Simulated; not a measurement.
**Single-point calculation of CH3Cl3Si (charge −1)**

- system: CH3Cl3Si, charge −1, multiplicity 2
- method: HF/def2-SVP, UHF

The geometry was optimised with B3LYP/def2-SVP.

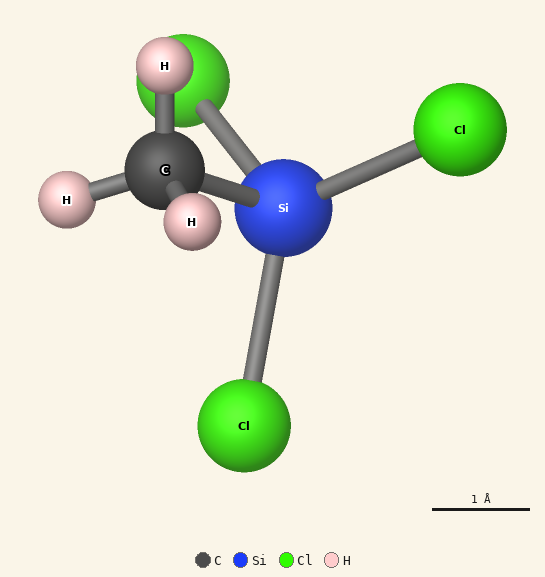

*The structure as given in the input (ball-and-stick view, seen at a tilt).*

Bond lengths as drawn: Cl–Si 2.30 Å, C–H 1.10 Å and C–Si 1.91 Å.

### The input
```yaml
crystal:
  periodic: [false, false, false]
  atoms:
    - {symbol: C, position_ang: [-0.615438, -0.237854, 0.579879]}
    - {symbol: Si, position_ang: [0.731699, 0.257836, -0.681077]}
    - {symbol: Cl, position_ang: [2.413501, -0.920565, 0.351903]}
    - {symbol: Cl, position_ang: [-0.340858, -0.667446, -2.491462]}
    - {symbol: Cl, position_ang: [0.542137, 2.516168, -0.296595]}
    - {symbol: H, position_ang: [-0.730606, -1.333361, 0.593963]}
    - {symbol: H, position_ang: [-0.331196, 0.106839, 1.586849]}
    - {symbol: H, position_ang: [-1.577138, 0.221284, 0.300741]}
basis:
  gaussian:
    orbitals: def2-SVP
total_charge: -1
magnetization:
  spin_polarized: true
  initial_magnetization: 1
hamiltonian:
  xc: hf
```

Machine: 1 thread of Arm Neoverse V2, 24 GiB of memory available, shared host.

Launched with:
```bash
dft run input.yaml --threads 1 --pin off --max-ram 3480MiB --events-out events.jsonl --progress --plain --runs-dir runs
```

### The program's output
```
Functional definition: HF
  name "HF"
  exchange = exact_x
  correlation = 0
949 factors; integrals over basis functions are off by at most 1.0e-3 eV
mean field evaluation 1: about -46438.0602 eV, gradient 1.6e1 eV
mean field evaluation 2: about -46438.0644 eV, gradient 1.6e1 eV
mean field evaluation 4: about -46440.0783 eV, gradient 2.1e0 eV
mean field evaluation 8: about -46440.1462 eV, gradient 2.7e-3 eV
mean field -46440.14624331 eV, -1706.6438961798 hartree, gradient 1.3e-5 eV, S^2 0.760296; 0 other end points of the search recorded, 0 dependent functions left out
reference -46440.14624331 eV, -1706.6438961798 hartree; 38, 37 occupied and 63, 64 virtual orbitals, 949 factors
Total energy: -46440.14624331 eV, -1706.6438961798 hartree
```

### Key numbers

```json
{"quantity": "outcome", "value": "converged"}
{"quantity": "total energy", "value": "−1706.643896 hartree"}
{"quantity": "basis functions", "value": "101"}
{"quantity": "⟨S²⟩", "value": "0.760"}
{"quantity": "SCF solution under orbital rotations", "value": "stable"}
{"quantity": "wall time", "value": "2 s"}
{"quantity": "peak memory", "value": "0.27 GiB"}
```
